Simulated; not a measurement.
# Screened interactions in MnS2 (1T sheet)

Wanted: the parameters of a Hubbard-Kanamori model for MnS2 (1T sheet).

Program: an electronic-structure code. Level of theory: non-magnetic LDA, then constrained RPA, plane waves, PAW. Results are calculated unless marked as measured.

### 1. The starting structure

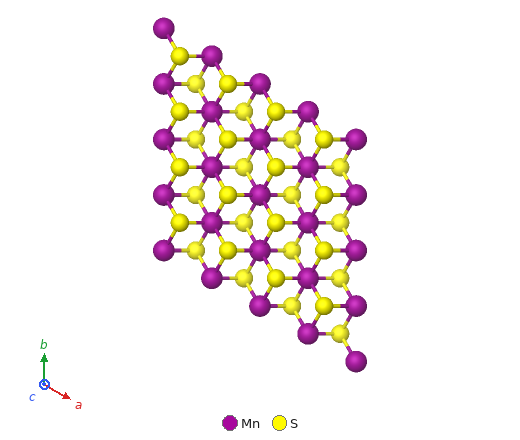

The cell as given, from above (manganese purple, sulfur yellow). 4×4×1 cells are drawn. Some periodic images of atoms are drawn too.

The cell holds 3 atoms: 1 Mn and 2 S. Its edges and angles: a = 2.984 Å, b = 2.984 Å, c = 29.382 Å, α = 90.0°, β = 90.0°, γ = 120.0°. Vacuum lies along c.

The structure was relaxed with LDA. The structure was generated from a model, not taken from a measurement. The runs that relaxed it are not among those shown. The program's search for lower electronic states was switched off, so nothing shows that the state found is the lowest. The default PAW set here is soft_2. Its files were made with PBE. The Coulomb interaction is cut off across the vacuum.

### 2. LDA bands and orbital weights

This step: DFT, LDA, plane waves, PAW.

Contents of input.yaml:

```yaml
crystal:
  lattice:
    - [0.0, 2.10986526, 2.10986526]
    - [2.10986526, -2.10986526, 0.0]
    - [16.96351674, 16.96351674, -16.96351674]
  atoms:
    - { symbol: Mn, position: [0.0, 0.0, 0.3197713847] }
    - { symbol: S, position: [0.3333333333, 0.6666666667, 0.3681045592] }
    - { symbol: S, position: [0.6666666667, 0.3333333333, 0.2714382102] }
  periodic: [true, true, false]
kpoints:
  mp_grid: { grid: [12, 12, 1] }
  band_path:
    path:
      - [0.0, 0.0, 0.0]
      - [0.5, 0.0, 0.0]
      - [0.33333333, 0.33333333, 0.0]
      - [0.0, 0.0, 0.0]
    npoints: 10
hamiltonian:
  xc: lda
scf:
  occupations: { method: gaussian, width: 0.08 }
  n_extra_bands: 19
  max_iter: 150
  lower_state_search: "off"
output:
  eigenvalues: true
  forces: true
  stress: true
  fatbands: true
  write_density: true
  write_potential: true
  elf: true
  volumetric_format: npy
```

Command:

```
$ dft run input.yaml --threads 4 --pin off --max-ram 14745MiB --backend cpu --events-out ev --progress --plain --runs-dir out
```

Numbers of over 12 decimals in the logs are rounded to 6 here.

The program printed:

```text
scf.n_extra_bands = 19 over 14 filled bands (N_el = 27.0): the run solves 33 bands
Engine: dft, aarch64-unknown-linux-gnu
Pseudopotentials: kind: paw
Pseudopotential: Mn, paw, valence charge 15, recommended cutoff 420 eV (normal), Mn.paw
Pseudopotential: S, paw, valence charge 6, recommended cutoff 420 eV (normal), S.paw
Functional definition: SPW92
  exchange = slater_x
  correlation = pw_c
Crystal: 3 atoms, lattice volume = 226.541 Å³
Basis set: ecut = 420 eV, 4311 PW (Γ)
Bands: 33, of which v1, the nominal top of the filled ones, is band 14 counted from 1 (13 counted from 0)
Symmetry: 12 space group operations
Space group: P-3m1 (ITA 164), of the structure as read, at distance tolerance 6.1e-5 Å
k-points: 19 of 144
Non-local potential: Mn, projectors of the file, l = 0: 3, l = 1: 2, l = 2: 3, l = 3: 1
Non-local potential: S, projectors of the file, l = 0: 2, l = 1: 2, l = 2: 2
PAW form: soft (Blöchl's): semilocal exchange-correlation on the pseudo side does not see the compensation charge
PAW frozen core: Mn, regenerated for the run's functional, and the local potential with it (the file was generated under x = pbe(κ = 0.804, μ = 0.219515), c = pbe(β = 0.066725))
PAW frozen core: S, regenerated for the run's functional, and the local potential with it (the file was generated under x = pbe(κ = 0.804, μ = 0.219515), c = pbe(β = 0.066725))
PAW one-centre angular grid: Mn, 590 points (default); XC on 64 Gauss nodes
PAW one-centre angular grid: S, 110 points (default); XC on 64 Gauss nodes
Initial density: superposition of atomic densities (neutral atoms: chi_scale 0, normalization atom), corrected by the library's trained network
Initial wavefunctions: pseudopotential atomic-orbital guess
Functional: x = slater, c = lda
SCF iter   1: F=—  HF=-5581.539968 eV  |F-HF|=—  |Δ(HF+E_count)|=         —  Δρ=9.30e-3  dr2=2.23e-1  ethr=1.77e-3  ⟨swp⟩=12.1  Hψ=5276  notcnv=0  defer=150
preconditioner: auto → LDOS  [metal: Δε(μ)=0.057 eV  Ē_g=14.023 eV  σ=0.080 eV  W_gap=0.36  n_scr=16 (ndim 8)  ℏωp=10.8 eV  f_vac=0.769  D(μ)=5.87/eV (n_scr^D=20)  β→1.0]
SCF iter   2: F=—  HF=-5581.524551 eV  |F-HF|=—  |Δ(HF+E_count)|=   1.54e-2  Δρ=7.57e-3  dr2=1.00e-1  ethr=8.24e-4  ⟨swp⟩=2.7  Hψ=969  notcnv=0  defer=249
SCF iter   3: F=—  HF=-5581.518854 eV  |F-HF|=—  |Δ(HF+E_count)|=   5.70e-3  Δρ=4.49e-3  dr2=2.99e-2  ethr=3.71e-4  ⟨swp⟩=2.2  Hψ=510  notcnv=0  defer=249
SCF iter   4: F=—  HF=-5581.516875 eV  |F-HF|=—  |Δ(HF+E_count)|=   1.98e-3  Δρ=1.02e-3  dr2=2.65e-3  ethr=1.11e-4  ⟨swp⟩=2.1  Hψ=506  notcnv=0  defer=249
SCF iter   5: F=—  HF=-5581.518968 eV  |F-HF|=—  |Δ(HF+E_count)|=   2.09e-3  Δρ=4.73e-4  dr2=3.95e-4  ethr=9.81e-6  ⟨swp⟩=3.1  Hψ=754  notcnv=0  defer=249
SCF iter   6: F=—  HF=-5581.519181 eV  |F-HF|=—  |Δ(HF+E_count)|=   2.13e-4  Δρ=8.73e-5  dr2=3.40e-5  ethr=1.46e-6  ⟨swp⟩=2.9  Hψ=768  notcnv=0  defer=249
SCF iter   7: F=—  HF=-5581.519159 eV  |F-HF|=—  |Δ(HF+E_count)|=   2.23e-5  Δρ=6.24e-5  dr2=4.24e-6  ethr=1.26e-7  ⟨swp⟩=2.9  Hψ=850  notcnv=0  defer=249
SCF iter   8: F=—  HF=-5581.519160 eV  |F-HF|=—  |Δ(HF+E_count)|=   1.05e-6  Δρ=1.97e-5  dr2=1.15e-6  ethr=1.57e-8  ⟨swp⟩=3.1  Hψ=731  notcnv=0  defer=249
SCF iter   9: F=-5581.519161 eV  HF=-5581.519161 eV  |F-HF|=3.00e-8  |Δ(HF+E_count)|=   1.14e-6  Δρ=4.27e-6  dr2=4.93e-8  ethr=3.70e-10  ⟨swp⟩=28.8  Hψ=8053  notcnv=0
SCF 1 converged in 9 iterations: F = -5581.519161 eV  dr2 = 4.93e-8
  greatest PAW one-centre occupation: 1.000 electrons in one spin orbital (limit 2), on the Mn atom at site 0 (counted from 0), in its partial waves of l = 1
NSCF: frozen V_eff on 31 k-points
WARN: The output density's exchange-correlation potential varies sharply where the density is thin. Do not read a vacuum level from v_tot or v_xc, or from such a field of the output density. On a cell that repeats whose density bears no net charge and no dipole along the vacuum's axis use v_es (v_loc + v_h of the components); under efield.dipole_correction with no amplitude use v_es + v_field, which holds any externa [...]
SCF converged after 9 iterations
Free energy (F): -5581.519161 eV
Harris-Foulkes:  -5581.519161 eV  (|F-HF|=3.00e-8)
Internal energy: -5581.497889 eV  (E = F + TS)
E sigma→0 (E₀):  -5581.508525 eV
Entropy (-TS):   -0.021272 eV (-7.091 meV/atom)
Fermi energy:    -5.351750 eV
--- Per-component energies (eV) ---
  E_band       = -698.425092
  E_kinetic    = 526.873939
  E_local      = -54797.262813  (includes V_loc(G=0)·N_el)
  E_nonlocal   = 301.846088
  E_hartree    = 26950.470991
  E_xc         = -308.426647
  E_vxc        = -324.687385  (∫ρ·V_xc dr)
  E_paw        = -2377.701196  (= ΣΔE_a)
  E_vpaw       = -306.150920  (= ΣTr[D̂ρ^β])
  E_aug_tail   = -0.000007  (compensation charges beyond the density's cutoff)
  E_ewald      = 24122.011407
  E_core_change = 0.690348  (= ΣΔE_core)
  E_smearing   = -0.021272  (= −TS)
  E_closure    = -0.000000  (closes the sum)
  Σ components = -5581.519161   (vs F -5581.519161, Δ=0.00e0)
--- Forces (eV/Å), atoms counted from 1 ---
  atom   1  Mn     0.00000000     0.00000000     0.00000000
  atom   2  S      0.00806830     0.00806830    -0.00806830
  atom   3  S     -0.00806830    -0.00806830     0.00806830
  max |Σ_I F_I| component: 0.00e0 eV/Å
--- 2D stress c σ (N/m, compression-positive) ---
       -0.008248       0.004124      -0.004124
        0.004124      -0.008248      -0.004124
       -0.004124      -0.004124      -0.008248
  P = ½ c Tr σ = -0.0124 N/m
--- Band table (eV; the first three rows and the last of 19) ---
  k-point 0: bands = [... 10 lower, -6.7029, -6.7029, -6.5480, -4.6114, -4.6114, -2.2196, -2.2196, -0.6623 (-0.6638°), ... 15 higher]
  k-point 1: bands = [... 10 lower, -6.9682, -6.8393, -6.5840, -4.8628, -4.5641, -2.7245, -2.3572, -0.5080 (-0.5094°), ... 15 higher]
  k-point 2: bands = [... 10 lower, -7.4048, -7.0946, -6.6588, -5.1458, -4.5667, -3.5743, -2.6079, -0.0771 (-0.0783°), ... 15 higher]
  k-point 18: bands = [... 10 lower, -8.9069, -8.9069, -5.7017, -5.4028, -5.4028, -3.6047, -3.6047, 1.0503, ... 15 higher]
  ° read free of the cell's end (the report's vacuum.weakly_bound_levels)
```

Wall time 6.9 s (4 threads of Arm Neoverse V1, shared host); peak memory 0.55 GiB.

The electronic bands at the labelled points (eV, zero at the Fermi level):

```csv
point,band 10,band 11,band 12,band 13,band 14,band 15,band 16,band 17
Γ,-2.88,-1.35,-1.35,-1.20,0.74,0.74,3.13,3.13
M,-3.79,-2.97,-1.92,-1.47,-0.18,0.25,2.57,2.67
K,-4.48,-3.56,-3.56,-0.35,-0.05,-0.05,1.75,1.75
Γ,-2.88,-1.35,-1.35,-1.20,0.74,0.74,3.13,3.13
```

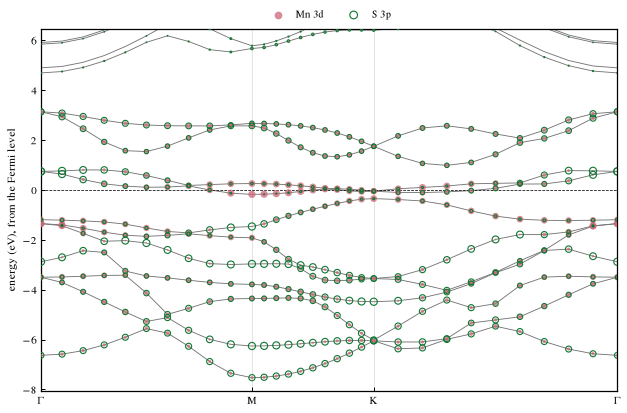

Electronic bands along the path; dots are coloured as in the legend, and their area grows with the weight.

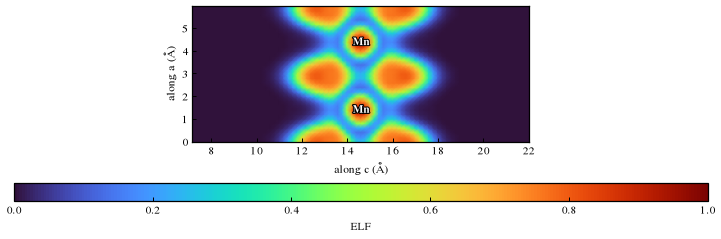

ELF in the ca plane at fractional y = 0.000, with atoms of Mn within 0.2 Å of it. It is the smooth field of the valence electrons, not physical close to the nuclei. The map starts off the cell's origin, so that atoms lie inside it. The far vacuum is left out of the map.

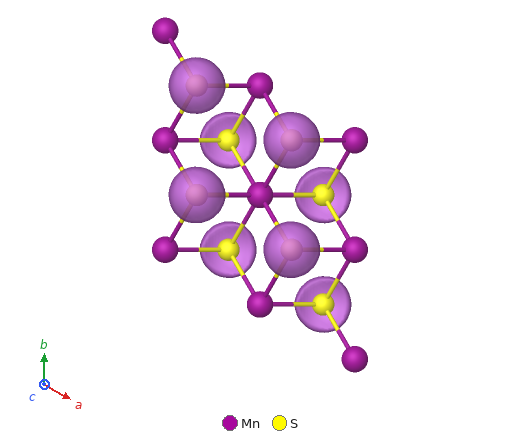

Surface of ELF = 0.85. 2×2×1 cells are drawn.

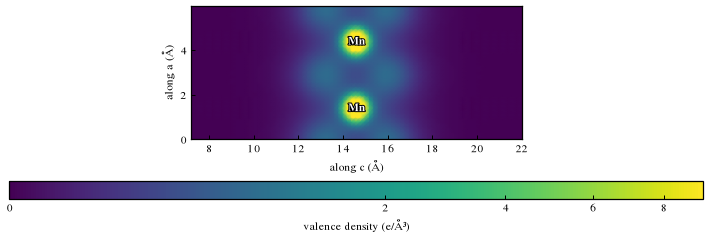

Valence density in the ca plane at fractional y = 0.000, with atoms of Mn within 0.2 Å of it. It is the smooth field of the valence electrons, not physical close to the nuclei. The map starts off the cell's origin, so that atoms lie inside it. The colour scale is stretched toward low values. The far vacuum is left out of the map.

### 3. Constrained RPA: Mn t2g + anion p, bands v8 to c1, 6×6×1 mesh, medium accuracy

Constrained RPA screens the interaction with every transition except those inside the target bands, which a later many-body model would treat itself.

This step: constrained RPA on LDA, plane waves, PAW.

input.yaml, the sections that differ from step 2:

```yaml
kpoints:
  mp_grid: { grid: [12, 12, 1] }
output:
  crpa:
    kmesh: [6, 6, 1]
    target_bands: [v8, c1]
    projections:
      - { species: Mn, l: d, shell: 3, orbitals: [dxz, dyz, dxy] }
      - { species: S, l: p, shell: 3 }
  local_orbitals:
    kmesh: [12, 12, 1]
    orbitals:
      - { species: Mn, l: d, shell: 3, orbitals: [dxz, dyz, dxy] }
      - { species: S, l: p, shell: 3 }
    window: { bands: [v8, c1] }
    seedname: lo
# crystal, hamiltonian, scf: as in step 2
```

The program printed:

```text
[...]
Crystal: 3 atoms, lattice volume = 226.541 Å³
Basis set: ecut = 420 eV, 4311 PW (Γ)
Bands: 33, of which v1, the nominal top of the filled ones, is band 14 counted from 1 (13 counted from 0)
Symmetry: 12 space group operations
[...]
k-points: 19 of 144
[...]
SCF iter   1: F=—  HF=-5581.539933 eV  |F-HF|=—  |Δ(HF+E_count)|=         —  Δρ=9.30e-3  dr2=2.23e-1  ethr=1.77e-3  ⟨swp⟩=12.1  Hψ=5276  notcnv=0  defer=150
[...]
SCF iter   9: F=-5581.519161 eV  HF=-5581.519161 eV  |F-HF|=2.82e-8  |Δ(HF+E_count)|=   1.11e-6  Δρ=4.32e-6  dr2=5.03e-8  ethr=3.70e-10  ⟨swp⟩=17.8  Hψ=5706  notcnv=0
SCF 1 converged in 9 iterations: F = -5581.519161 eV  dr2 = 5.03e-8
[...]
NSCF: frozen V_eff on 22 k-points
[...]
cRPA screening: q 1/36
cRPA screening: q 2/36
cRPA screening: q 6/36 (q-point 3)
cRPA screening: q 10/36 (q-point 4)
cRPA screening: q 12/36 (q-point 8)
cRPA screening: q 14/36 (q-point 9)
cRPA screening: q 18/36 (q-point 10)
cRPA screening: q 22/36 (q-point 11)
cRPA screening: q 26/36 (q-point 12)
cRPA screening: q 28/36 (q-point 15)
cRPA screening: q 30/36 (q-point 16)
cRPA screening: q 34/36 (q-point 17)
cRPA screening: q 36/36 (q-point 22)
SCF converged after 9 iterations
Free energy (F): -5581.519161 eV
[...]
Internal energy: -5581.497889 eV  (E = F + TS)
E sigma→0 (E₀):  -5581.508525 eV
Entropy (-TS):   -0.021272 eV (-7.091 meV/atom)
Fermi energy:    -5.351746 eV
[...]
--- Band table (eV; the first three rows and the last of 19) ---
  k-point 0: bands = [... 10 lower, -6.7029, -6.7029, -6.5480, -4.6114, -4.6114, -2.2196, -2.2196, -0.6623, ... 15 higher]
  k-point 1: bands = [... 10 lower, -6.9682, -6.8392, -6.5839, -4.8628, -4.5641, -2.7245, -2.3572, -0.5080, ... 15 higher]
  k-point 2: bands = [... 10 lower, -7.4048, -7.0946, -6.6588, -5.1458, -4.5667, -3.5743, -2.6079, -0.0771, ... 15 higher]
  k-point 18: bands = [... 10 lower, -8.9069, -8.9069, -5.7017, -5.4028, -5.4028, -3.6047, -3.6047, 1.0503, ... 15 higher]
  the weakly bound empty levels are not read free of the cell's end (no_gap_told)
--- cRPA (band scheme, projected local orbitals): target bands 7..15 (1-based), 9 Wannier function(s), 6×6×1 mesh, 30 bands' worth read of 35 solved, ecut_chi 136.0 eV, v(q+G=0) probe_charge, pair densities all_electron ---
  χ-basis size per q: N_G = 791..827
  window electrons = 15.0000, filled by tetrahedron_uncorrected; constrained ε̄⁻¹(q = 0, 0) head = 0.579063; min gauge Gram eig = 0.2597
  Kanamori averages over each shell's own Wannier functions (sites counted from 0, functions from 1):
  Each shell's averages of U are screened by what lies outside the whole window alone: parameters of one model of all the shells.
    Site 0, 3D, 3 of 5 d orbitals (Wannier functions 1, 2, 3; wannier90's mr 2, 3, 5):
      screened: U = 4.1960 eV, U' = 3.0837 eV, J = 0.5470 eV
      screened, to within: U = 8.7e-3 eV, U' = 8.7e-3 eV, J = 9.7e-4 eV
      bare: V = 20.0025 eV, V' = 18.5378 eV, J = 0.7233 eV
    Site 1, 3P, 3 of 3 p orbitals (Wannier functions 4, 5, 6; wannier90's mr 1, 2, 3):
      screened: U = 3.6664 eV, U' = 2.8001 eV, J = 0.3332 eV
      screened, to within: U = 6.8e-3 eV, U' = 6.8e-3 eV, J = 7.6e-4 eV
      bare: V = 11.6682 eV, V' = 9.9849 eV, J = 0.5509 eV
    Site 2, 3P, 3 of 3 p orbitals (Wannier functions 7, 8, 9; wannier90's mr 1, 2, 3):
      screened: U = 3.6664 eV, U' = 2.8001 eV, J = 0.3332 eV
      screened, to within: U = 6.8e-3 eV, U' = 6.8e-3 eV, J = 7.6e-4 eV
      bare: V = 11.6682 eV, V' = 9.9849 eV, J = 0.5509 eV
  Hermiticity witness max|P − P†| over intra, direct and exchange elements: 1.33e-14 eV (screened), 1.10e-16 eV (bare)
  Reality witness max|Im| over intra, direct and exchange elements: 5.53e-12 eV (screened), 2.05e-11 eV (bare)
```

Wall time 4.9 min (4 threads); peak memory 1.5 GiB.

Numbers from this step:

```yaml
u: 4.196 eV
u_prime_inter_orbital: 3.084 eV
j: 0.5470 eV
bare_v: 20.00 eV
bare_j: 0.7233 eV
stated_bound_on_u: 0.008639 eV
u_over_bare_v: 0.2098
electrons_in_the_window: 15.00
head_of_the_constrained_inverse_dielectric_matrix: 0.5791
least_eigenvalue_of_the_projection_s_overlap: 0.2597
target_functions: 9
bands_in_the_sums: 30
r_m_s_miss_of_the_model_bands: 0.002923 eV
width_of_the_target_bands: 8.330 eV
weight_of_the_projected_orbitals_in_the_window: 0.9535
```

On the Mn t2g shell, screening brings the on-site interaction from 20.0 eV down to U = 4.20 eV.

Kanamori averages over each shell's functions. Crpa shells, by row:

| site | element | shell | orbitals | U (eV) | U' (eV) | J (eV) | bare V (eV) | bare V' (eV) | bare J (eV) | bound on U (eV) |
| --- | --- | --- | --- | --- | --- | --- | --- | --- | --- | --- |
| 1 | Mn | 3D | 3 | 4.196 | 3.084 | 0.547 | 20 | 18.54 | 0.7233 | 0.008639 |
| 2 | S | 3P | 3 | 3.666 | 2.8 | 0.3332 | 11.67 | 9.985 | 0.5509 | 0.006777 |
| 3 | S | 3P | 3 | 3.666 | 2.8 | 0.3332 | 11.67 | 9.985 | 0.5509 | 0.006777 |

Density-density elements U_iijj, eV. U matrix, by row:

```csv
orbital,Mn1 dxz,Mn1 dyz,Mn1 dxy,S2 pz,S2 px,S2 py,S3 pz,S3 px,S3 py
Mn1 dxz,4.196,3.084,3.084,1.652,2.112,1.613,2.112,1.652,1.613
Mn1 dyz,3.084,4.196,3.084,1.532,1.879,1.532,2.112,1.613,1.652
Mn1 dxy,3.084,3.084,4.196,1.613,2.112,1.652,1.879,1.532,1.532
S2 pz,1.652,1.532,1.613,3.666,2.8,2.8,1.478,1.562,1.397
S2 px,2.112,1.879,2.112,2.8,3.666,2.8,1.562,1.478,1.397
S2 py,1.613,1.532,1.652,2.8,2.8,3.666,1.397,1.397,1.326
S3 pz,2.112,2.112,1.879,1.478,1.562,1.397,3.666,2.8,2.8
S3 px,1.652,1.613,1.532,1.562,1.478,1.397,2.8,3.666,2.8
S3 py,1.613,1.652,1.532,1.397,1.397,1.326,2.8,2.8,3.666
```

Exchange elements U_ijji, eV. J matrix, by row:

```
orbital  Mn1 dxz  Mn1 dyz  Mn1 dxy  S2 pz  S2 px  S2 py  S3 pz  S3 px  S3 py
Mn1 dxz        -    0.547    0.547  0.029  0.146  0.006  0.146  0.029  0.006
Mn1 dyz    0.547        -    0.547  0.004  0.118  0.004  0.146  0.006  0.029
Mn1 dxy    0.547    0.547        -  0.006  0.146  0.029  0.118  0.004  0.004
  S2 pz    0.029    0.004    0.006      -  0.333  0.333  0.007  0.034  0.002
  S2 px    0.146    0.118    0.146  0.333      -  0.333  0.034  0.007  0.002
  S2 py    0.006    0.004    0.029  0.333  0.333      -  0.002  0.002  0.001
  S3 pz    0.146    0.146    0.118  0.007  0.034  0.002      -  0.333  0.333
  S3 px    0.029    0.006    0.004  0.034  0.007  0.002  0.333      -  0.333
  S3 py    0.006    0.029    0.004  0.002  0.002  0.001  0.333  0.333      -
```

Projected local orbitals of the target window. Electronic bands along the path, in eV, zero at the Fermi level; # counts the bands kept:

```
point     #4     #5     #6     #7     #8     #9
    Γ  -2.88  -1.35  -1.35  -1.20   0.74   0.74
    M  -3.79  -2.97  -1.92  -1.47  -0.18   0.25
    K  -4.48  -3.56  -3.56  -0.35  -0.05  -0.05
    Γ  -2.88  -1.35  -1.35  -1.20   0.74   0.74
```

The same for Kohn-Sham, solved directly:

```csv
point,#4,#5,#6,#7,#8,#9
Γ,-2.88,-1.35,-1.35,-1.20,0.74,0.74
M,-3.79,-2.97,-1.92,-1.47,-0.18,0.25
K,-4.48,-3.56,-3.56,-0.35,-0.05,-0.05
Γ,-2.88,-1.35,-1.35,-1.20,0.74,0.74
```

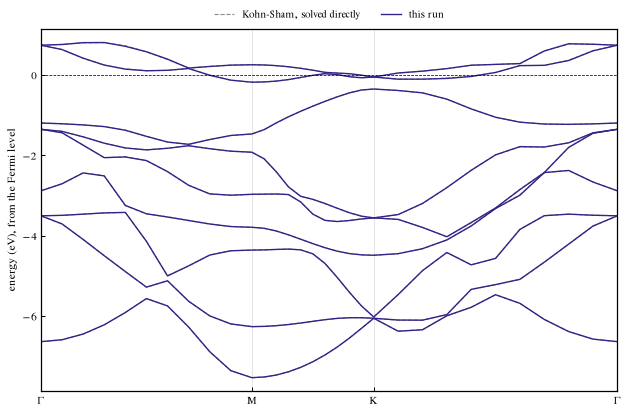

Electronic bands along the path; dashed: Kohn-Sham, solved directly.

Onsite levels, by row:

```csv
orbital,level less Fermi level (eV)
Mn1 dxz,-1.418
Mn1 dyz,-1.418
Mn1 dxy,-1.418
S2 pz,-3.614
S2 px,-3.614
S2 py,-3.614
S3 pz,-3.614
S3 px,-3.614
S3 py,-3.614
```

Largest distinct elements between sites. Hoppings, by row:

```
   from       to     cell  distance (Å)   t (eV)
Mn1 dyz    S2 py  -1 -1 0         2.233   0.8929
  S3 py    S2 py   1 -1 0         4.465   0.7702
  S2 pz    S2 px  -1 -1 0         2.984   0.5079
Mn1 dxy  Mn1 dxy   0 -1 0         2.984  -0.4493
  S2 px    S2 px  -1 -1 0         2.984   0.4248
  S3 px    S2 px    0 0 0         3.322   0.4074
  S2 px    S2 py   0 -1 0         2.984   -0.271
  S3 py    S3 py    1 1 0         2.984  -0.1281
Mn1 dyz  Mn1 dyz    0 1 0         2.984   0.1204
Mn1 dyz  Mn1 dxz    0 1 0         2.984  -0.1195
Mn1 dxz    S3 py  -2 -1 0         3.727  -0.1083
  S2 py    S2 pz    1 1 0         2.984   0.0941
```

(Part 1 of 2 ends here.)

[Paths, hosts, dates, memory and timing lines, banners, echoed tables and standing remarks are left out of the program output.]

[Logs are printed without paths, hosts, clocks, repeated set-up lines and the standing remarks that a program may print on its own settings, such as how far it seeks lower states.]

[Runs of the session that timed out or met a known fault of the program may be left out.]

[Hosts, paths, dates, database ids (printed as entryN), source tags and the programs' standing remarks are cut or masked in the printed files.]
